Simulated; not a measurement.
**A correction line for wB97M-V/def2-TZVPP: atomisation energy**

The atomisation energy (no zero-point term) in kJ/mol of 6 molecular compounds of S: x at wB97M-V/def2-TZVPP, y at CCSD(T)/CBS estimate. Shapes, held fixed at every level: PBE0-D4/def2-TZVP. Flexible molecules stand in one conformer, not always the lowest. Programs: an electronic-structure code.

| molecule | x (kJ/mol) | y (kJ/mol) |
| --- | --- | --- |
| C2H3F3S (methyl(trifluoromethyl) sulfide) | 3405 | 3379 |
| CH5BO2S2 (SMILES CSSB(O)O) | 4324 | 4292 |
| C4H8S (ethyl vinyl sulfide) | 5088 | 5067 |
| C2H8O3SSi (SMILES CCS[Si](O)(O)O) | 5984 | ? |
| C5H12S (tert-butyl methyl sulfide) | 6950 | 6929 |
| C5H13AlS (SMILES CC(C)[S][Al]([CH3])[CH3]) | 7577 | 7555 |

Problem. Fit y = c + s·x to the known rows and predict y for C2H8O3SSi.

Solution. 
1. Means of the 5 rows: x = 5468.80, y = 5444.4.
2. Σ(Δx)² = 12353307, Σ(Δx·Δy) = 12374110, so the slope is 12374110/12353307 = 1.0017.
3. Intercept: 5444.4 − (1.0017) × 5468.80 = -33.7. The largest residual of the fit is 5.7.
4. C2H8O3SSi: -33.7 + 1.0017 × 5984 = 5960 kJ/mol.

CCSD(T)/CBS estimate gives 5984 kJ/mol, so the prediction is off by -24 kJ/mol, more than the largest residual. Uncorrected, wB97M-V/def2-TZVPP misses C2H8O3SSi by 0 kJ/mol, and the other rows by 24 on average. The line makes this one worse. Left out in turn, the other rows are missed by 4 kJ/mol on average, so the withheld one doesn't follow the line. The CBS estimate extrapolates MP2 from def2-TZVPP and def2-QZVPP and adds CCSD(T) − MP2 in the triple-zeta set, cores frozen.

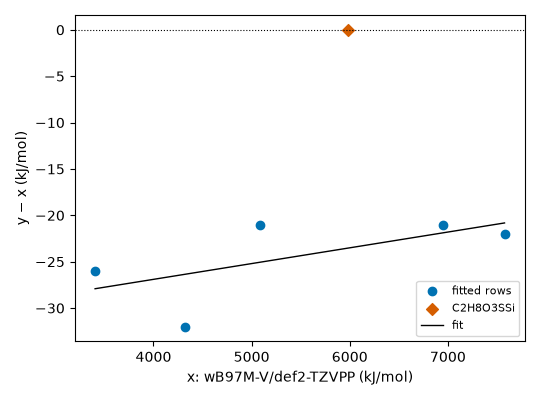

The correction y − x against x, with the fitted line and the withheld molecule.

Cost: 18 timed runs behind this (inputs of 9 to 20 atoms) took 3.5 s to 5.8 min of wall time each (median 16 s), on 2 to 4 threads of various AMD EPYC and Arm Neoverse processors (where recorded), plus one NVIDIA H100 GPU for 9 of the runs. Some hosts and some GPUs were shared, and the program was a development build.
